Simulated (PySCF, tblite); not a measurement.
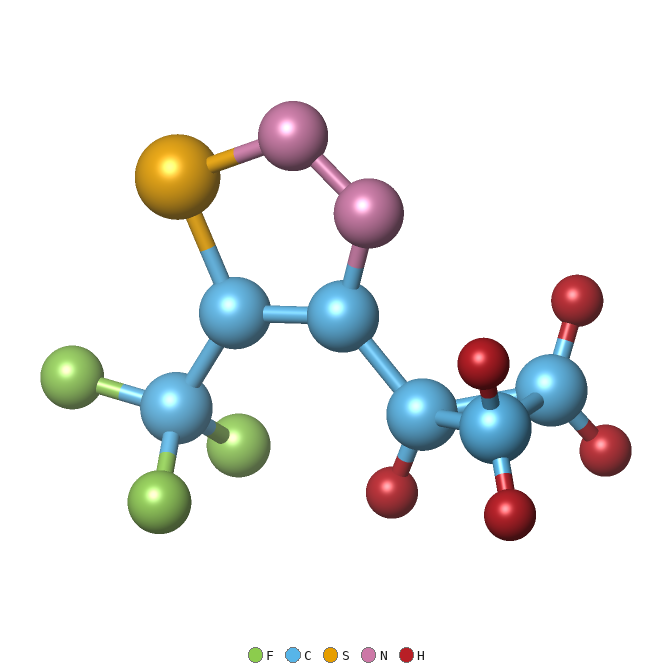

A ball-and-stick model of a molecule.

The computed structure is the end point of a GFN2-xTB optimisation. A GFN2-xTB frequency run at this geometry shows a minimum.

Give the formula.

Answer. C₆H₅F₃N₂S, 17 atoms: 6 carbon, 5 hydrogen, 3 fluorine, 2 nitrogen and 1 sulfur.

Count the bonded pairs by element.

Answer. 6 C–C, 5 C–H, 3 C–F, 1 C–S, 1 N–S, 1 N–N, 1 C–N.

The parts below concern this one geometry. Atoms keep their numbers from picture to picture.

**Shape**

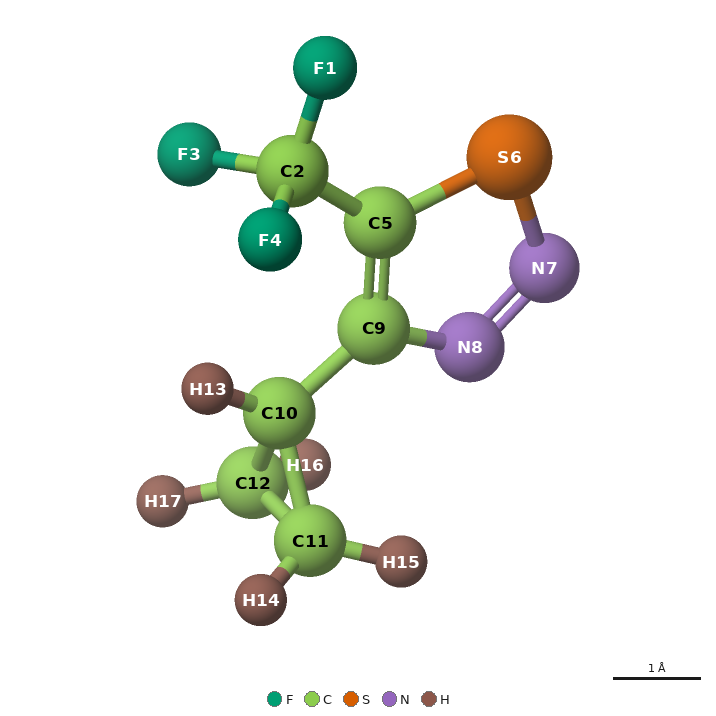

Numbered structure. A GFN2-xTB frequency run at this geometry shows a minimum.

Give these bond angles: F1–C2–C5, C2–C5–S6, C5–C9–N8, S6–N7–N8, C9–C10–C12, C9–C10–H13, C10–C11–C12, C10–C12–C11, C10–C12–H17, C11–C10–C12, C11–C12–H16, C11–C12–H17.

| angle | degrees |
| --- | --- |
| F1–C2–C5 | 112.8 |
| C2–C5–S6 | 124.1 |
| C5–C9–N8 | 111.1 |
| S6–N7–N8 | 114.4 |
| C9–C10–C12 | 118.3 |
| C9–C10–H13 | 114.7 |
| C10–C11–C12 | 60.5 |
| C10–C12–C11 | 60.5 |
| C10–C12–H17 | 117.3 |
| C11–C10–C12 | 59.0 |
| C11–C12–H16 | 117.8 |
| C11–C12–H17 | 119.2 |

**Quadrupole coupling**

A GFN2-xTB frequency run at this geometry shows a minimum. Electric field gradients from the ground-state density, PBE0/pcSseg-1 (PySCF 2.14.0), non-relativistic apart from any core potentials.

Give the largest field-gradient component, the quadrupole coupling constant and the asymmetry for 33S at S6 (Q = −67.81 mb), 14N at N7 (Q = 20.44 mb), 14N at N8 (Q = 20.44 mb), 2H at H13 (Q = 2.86 mb), 2H at H14 (Q = 2.86 mb), 2H at H15 (Q = 2.86 mb), 2H at H17 (Q = 2.86 mb).

```tsv
atom	V_zz (a.u.)	e²qQ/h (MHz)	η
S6	2.024	−32.3	0.36
N7	−1.081	−5.19	0.30
N8	−1.119	−5.37	0.02
H13	0.318	0.214	0.13
H14	0.332	0.223	0.06
H15	0.328	0.220	0.06
H17	0.332	0.223	0.06
```

**NMR shielding**

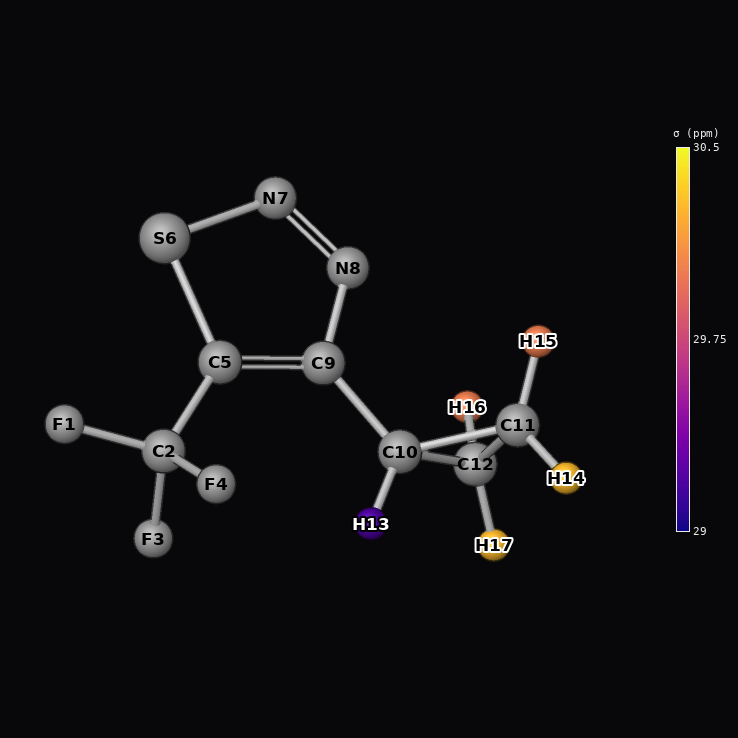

Atoms are coloured by their isotropic NMR shieldings (H only, the others grey). A GFN2-xTB frequency run at this geometry shows a minimum. Properties computed with GIAO PBE0/pcSseg-1 NMR shielding, non-relativistic, gas phase (PySCF 2.14.0).

List the isotropic NMR shieldings of the H atoms.

```json
{"atom": "H13", "σ (ppm)": "29.20"}
{"atom": "H14", "σ (ppm)": "30.28"}
{"atom": "H15", "σ (ppm)": "30.02"}
{"atom": "H16", "σ (ppm)": "30.02"}
{"atom": "H17", "σ (ppm)": "30.28"}
```

**Electronic properties**

A GFN2-xTB frequency run at this geometry shows a minimum. Method: PBE0/pcSseg-1, gas phase (PySCF 2.14.0).

Give the LUMO energy (Kohn–Sham orbital) at this level.

Answer. −2.17 eV.

What is the dipole moment?

Answer. 1.26 D.

What is the HOMO energy (Kohn–Sham orbital)?

Answer. −7.80 eV.

**Ring current**

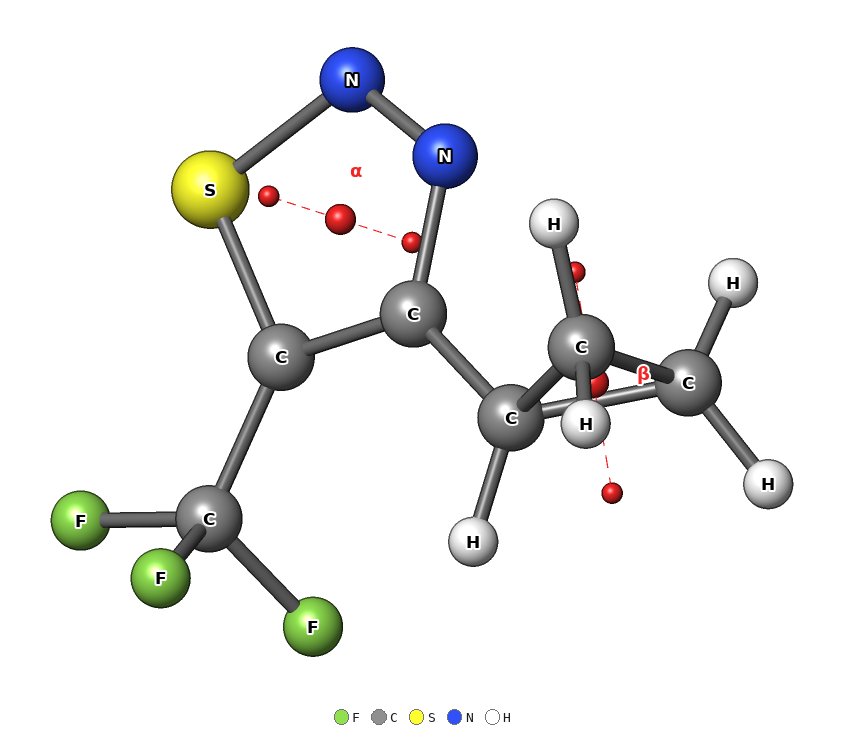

The small points mark where nucleus-independent chemical shifts (NICS) were computed: at the centre of each lettered ring and 1 Å above and below it. A GFN2-xTB frequency run at this geometry shows a minimum. Properties computed with GIAO PBE0/pcSseg-1 NMR shielding, non-relativistic, gas phase (PySCF 2.14.0).

Give NICS(0), NICS(1) and the out-of-plane component NICS(1)zz for each ring (means of the two sides).

```json
{"ring": "α", "members": "C2N2S", "NICS(0)": "−11.4", "NICS(1)": "−12.8", "NICS(1)zz": "−28.9"}
{"ring": "β", "members": "C3", "NICS(0)": "−42.2", "NICS(1)": "−6.3", "NICS(1)zz": "−21.3"}
```

Values in ppm.

What do the values say about the ring currents?

Answer. Ring α: diatropic, as in an aromatic ring. NICS is one index among several.

Run time: one of the runs behind this, the PBE0/pcSseg-1 NMR shielding run (17 atoms in its input), took 3 min (wall time) on one thread (processor not recorded).
